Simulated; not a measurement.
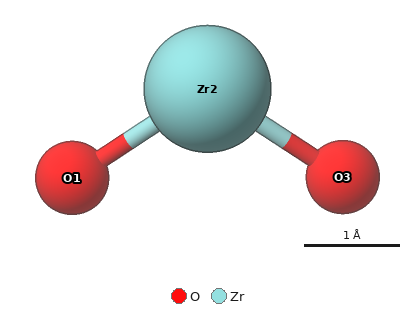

*The starting structure (ball-and-stick view, seen at a tilt; atoms are numbered from 1 in the order of the input). Sticks mark near contacts.*

Bond lengths as drawn: O–Zr 1.76 Å.

**Run report: ZrO$_{2}$, geometry relaxation**

ZrO$_{2}$, SMILES [O]=[Zr]=[O], computed with MP2/def2-SVP, RHF, core potentials def2-SVP.

The geometry comes from this level: PBE0-D4/def2-TZVP. Figures and captions count atoms from 1; the log counts them from 0 in places.

### Input
```yaml
basis:
  gaussian:
    orbitals: def2-SVP
crystal:
  periodic: [false, false, false]
  atoms:
    - {symbol: O, position_ang: [0.654500, 1.252500, 0.388400]}
    - {symbol: Zr, position_ang: [0.348500, -0.481700, 0.351800]}
    - {symbol: O, position_ang: [-1.003000, -0.770800, -0.740100]}
correlation:
  method: mp2
relax:
  f_tol: 0.002
```

Hardware: 1 thread of Arm Neoverse V1, 24 GiB of memory available, shared host.

Launch command:
```bash
dft run input.yaml --threads 1 --pin off --max-ram 3480MiB --events-out events.jsonl --progress --plain --runs-dir runs
```

### Output
```
The last accepted step is kept in runs//last_step.txt (removed where the run ends without a failure and the disk answers)
Functional definition: HF
  name "HF"
  exchange = exact_x
  correlation = 0
these checks for a lower state are left out or cut short: cluster_reference
627 factors; integrals over basis functions are off by at most 2.2e-4 eV
mean field evaluation 1: about -5323.0076 eV, gradient 7.9e1 eV
mean field evaluation 2: about -5323.0104 eV, gradient 7.9e1 eV
mean field evaluation 4: about -5336.6958 eV, gradient 5.2e0 eV
mean field evaluation 8: about -5336.8180 eV, gradient 2.3e-1 eV
mean field evaluation 16: about -5325.7027 eV, gradient 4.1e0 eV
mean field -5336.81880429 eV, -196.1244736319 hartree, gradient 1.9e-6 eV, S^2 0.000000; 0 other end points of the search recorded, 0 dependent functions left out
2 core orbitals not correlated: weight in the atoms' cores, before any rotation towards them, 1.000 or more for the frozen orbitals, at most 0.000 for the correlated occupied ones
reference -5336.81880429 eV, -196.1244736319 hartree; 12, 12 occupied and 45, 45 virtual orbitals, 627 factors
second order -17.99172330 eV of doubles, -0.00000000 eV of singles
the calculation of the forces begins
relax step   1: F+E_penalty+E_count = -5354.81052759 eV  Δ(F+E_penalty+E_count) = +0.000e0 eV  max|allowed force component| = 1.357e0 eV/Å  Δτ_max = 0.0000 Å  (95 SCF iters, accepted)
these checks for a lower state are left out or cut short: starts, cluster_reference, orbital_swaps, neighbouring_geometries, increment
627 factors; integrals over basis functions are off by at most 2.3e-4 eV
mean field evaluation 32: about -5336.6540 eV, gradient 1.3e-1 eV
mean field -5336.65413385 eV, -196.1184221048 hartree, gradient 1.9e-6 eV, S^2 0.000000; 0 other end points of the search recorded, 0 dependent functions left out
2 core orbitals not correlated: weight in the atoms' cores, before any rotation towards them, 1.000 or more for the frozen orbitals, at most 0.000 for the correlated occupied ones
reference -5336.65413385 eV, -196.1184221048 hartree; 12, 12 occupied and 45, 45 virtual orbitals, 627 factors
second order -18.20180173 eV of doubles, -0.00000000 eV of singles
the calculation of the forces begins
relax step   2: F+E_penalty+E_count = -5354.85593558 eV  Δ(F+E_penalty+E_count) = -4.541e-2 eV  max|allowed force component| = 9.939e-2 eV/Å  Δτ_max = 0.0442 Å  (45 SCF iters, accepted)
these checks for a lower state are left out or cut short: starts, cluster_reference, orbital_swaps, neighbouring_geometries, increment
627 factors; integrals over basis functions are off by at most 2.3e-4 eV
mean field -5336.68441547 eV, -196.1195349339 hartree, gradient 1.8e-6 eV, S^2 0.000000; 0 other end points of the search recorded, 0 dependent functions left out
2 core orbitals not correlated: weight in the atoms' cores, before any rotation towards them, 1.000 or more for the frozen orbitals, at most 0.000 for the correlated occupied ones
reference -5336.68441547 eV, -196.1195349339 hartree; 12, 12 occupied and 45, 45 virtual orbitals, 627 factors
second order -18.17364888 eV of doubles, -0.00000000 eV of singles
the calculation of the forces begins
relax step   3: F+E_penalty+E_count = -5354.85806435 eV  Δ(F+E_penalty+E_count) = -2.129e-3 eV  max|allowed force component| = 1.526e-2 eV/Å  Δτ_max = 0.0167 Å  (46 SCF iters, accepted)
these checks for a lower state are left out or cut short: starts, cluster_reference, orbital_swaps, neighbouring_geometries, increment
627 factors; integrals over basis functions are off by at most 2.3e-4 eV
mean field -5336.68137895 eV, -196.1194233440 hartree, gradient 2.5e-6 eV, S^2 0.000000; 0 other end points of the search recorded, 0 dependent functions left out
2 core orbitals not correlated: weight in the atoms' cores, before any rotation towards them, 1.000 or more for the frozen orbitals, at most 0.000 for the correlated occupied ones
reference -5336.68137895 eV, -196.1194233440 hartree; 12, 12 occupied and 45, 45 virtual orbitals, 627 factors
second order -18.17669811 eV of doubles, -0.00000000 eV of singles
the calculation of the forces begins
relax step   4: F+E_penalty+E_count = -5354.85807707 eV  Δ(F+E_penalty+E_count) = -1.272e-5 eV  max|allowed force component| = 5.555e-4 eV/Å  Δτ_max = 0.0009 Å  (36 SCF iters, accepted)
these checks for a lower state are left out or cut short: cluster_reference
627 factors; integrals over basis functions are off by at most 2.3e-4 eV
mean field evaluation 64: about -5336.2004 eV, gradient 1.2e1 eV
```

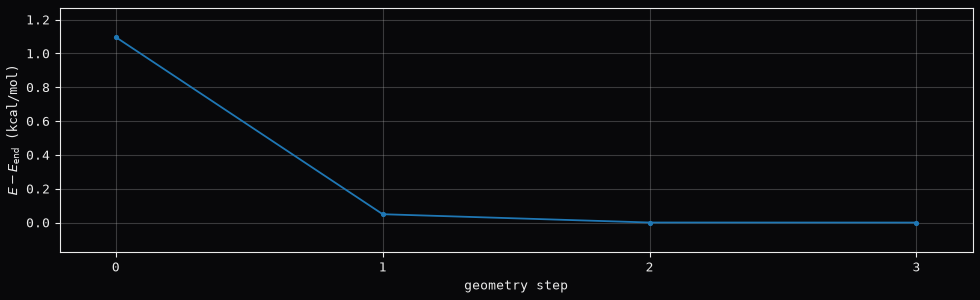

*Progress of the relaxation, step by step (the first geometry is step 0 here and step 1 in the log).*

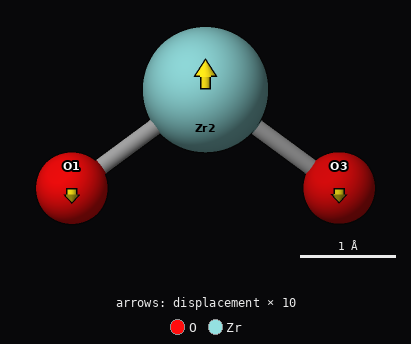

*The starting structure with the displacements as yellow arrows, magnified 10 times (ball-and-stick view, seen at a tilt). The two geometries are laid on each other by the best rigid fit.*

The atom that moves furthest after the best rigid fit is Zr2 (0.033 Å). Largest moves by element: Zr 0.033 Å, O 0.017 Å. Distances before and after: O1–Zr2 1.761 → 1.791 Å. Among the angles that change: O1–Zr2–O3 107.9° → 105.3°. After 3 geometry steps the energy has fallen by 1.10 kcal/mol. The largest force component goes from 1.4 to 0.00056 eV/Å. (Atoms are counted from 1 in the order of the input.)

```
mean field -5336.68137895 eV, -196.1194233440 hartree, gradient 2.5e-6 eV, S^2 0.000000; 1 other end points of the search recorded, 0 dependent functions left out
2 core orbitals not correlated: weight in the atoms' cores, before any rotation towards them, 1.000 or more for the frozen orbitals, at most 0.000 for the correlated occupied ones
reference -5336.68137895 eV, -196.1194233440 hartree; 12, 12 occupied and 45, 45 virtual orbitals, 627 factors
second order -18.17669811 eV of doubles, -0.00000000 eV of singles
the calculation of the forces begins
Total energy: -5354.85807707 eV, -196.7874046791 hartree
Atom 0 at     0.646042     1.264031     0.379883 Å, force     0.000003     0.000528    -0.000064 eV/Å
Atom 1 at     0.365298    -0.504910     0.368754 Å, force     0.000411    -0.000555     0.000414 eV/Å
Atom 2 at    -1.011340    -0.759120    -0.748537 Å, force    -0.000414     0.000028    -0.000349 eV/Å
Dipole moment:     0.765079    -1.057485     0.772249 e Å
Checks for a lower state left out: cluster_reference
```

### Trajectory as extended XYZ (Å, eV, eV/Å), 4 frames, from step=1 to step=4
```
3
Properties=species:S:1:pos:R:3:forces:R:3 step=1 energy=-5354.81053
O     0.6545    1.2525    0.3884    0.0690   1.3572  -0.1137
Zr    0.3485   -0.4817    0.3518    0.9786  -1.3519   0.9877
O    -1.0030   -0.7708   -0.7401   -1.0475  -0.0053  -0.8739
3
Properties=species:S:1:pos:R:3:forces:R:3 step=2 energy=-5354.85594
O     0.6347    1.2573    0.3712    0.0783   0.0352   0.0610
Zr    0.3708   -0.5125    0.3743   -0.0463   0.0642  -0.0468
O    -1.0055   -0.7448   -0.7455   -0.0320  -0.0994  -0.0142
3
Properties=species:S:1:pos:R:3:forces:R:3 step=3 energy=-5354.85806
O     0.6467    1.2643    0.3804   -0.0039   0.0096  -0.0045
Zr    0.3648   -0.5043    0.3683    0.0111  -0.0153   0.0112
O    -1.0116   -0.7600   -0.7486   -0.0072   0.0057  -0.0067
3
Properties=species:S:1:pos:R:3:forces:R:3 step=4 energy=-5354.85808
O     0.6460    1.2640    0.3799    0.0000   0.0005  -0.0001
Zr    0.3653   -0.5049    0.3688    0.0004  -0.0006   0.0004
O    -1.0113   -0.7591   -0.7485   -0.0004   0.0000  -0.0003
```

### Summary

| quantity | value |
| --- | --- |
| outcome | converged |
| total energy | −196.787405 hartree |
| SCF energy | −196.119423 hartree |
| MP2 energy | −196.787405 hartree |
| correlation energy | −0.667981 hartree |
| basis functions | 59 |
| largest force | 0.001 eV/Å |
| SCF solution under orbital rotations | stable |
| wall time | 6 s |
| peak memory | 0.12 GiB |
